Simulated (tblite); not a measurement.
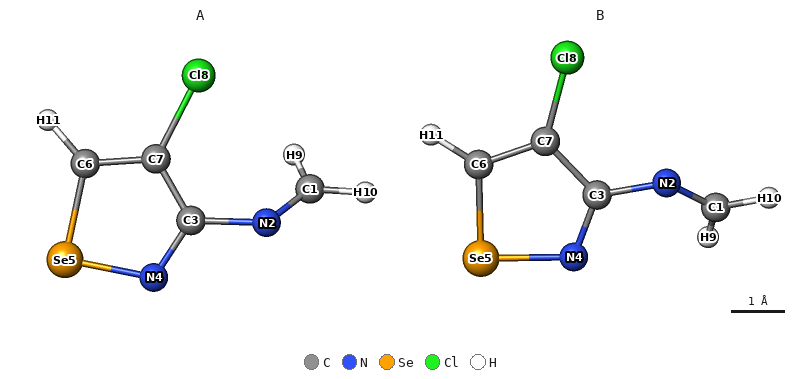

Two geometries of C₄H₃ClN₂Se, drawn at one scale. One is the start of a relaxation, the other its converged end. Style: ball-and-stick. Shown face on.

All numbers below come from GFN2-xTB geometry optimisation, gas phase (tblite 0.8.0). 

**Which of the two is the end point?**

Structure B is the relaxed one. After 93 geometry steps the energy has fallen by 0.458 eV. The largest move after the best rigid fit is that of H9, 1.60 Å. Largest moves by element: H 1.60 Å, Cl 0.82 Å, N 0.76 Å, C 0.52 Å, Se 0.40 Å. Among the contacts that change: N2–C3 1.451 → 1.367 Å, C3–C7 1.350 → 1.434 Å, C7–Cl8 1.789 → 1.710 Å, N4–Se5 1.737 → 1.770 Å. Among the angles between lasting bonds that change: C6–C7–Cl8 121.2° → 124.9°, Se5–C6–H11 127.1° → 123.6°, Se5–C6–C7 105.9° → 109.3°. Groups turn about N2–C3 by about 90°.
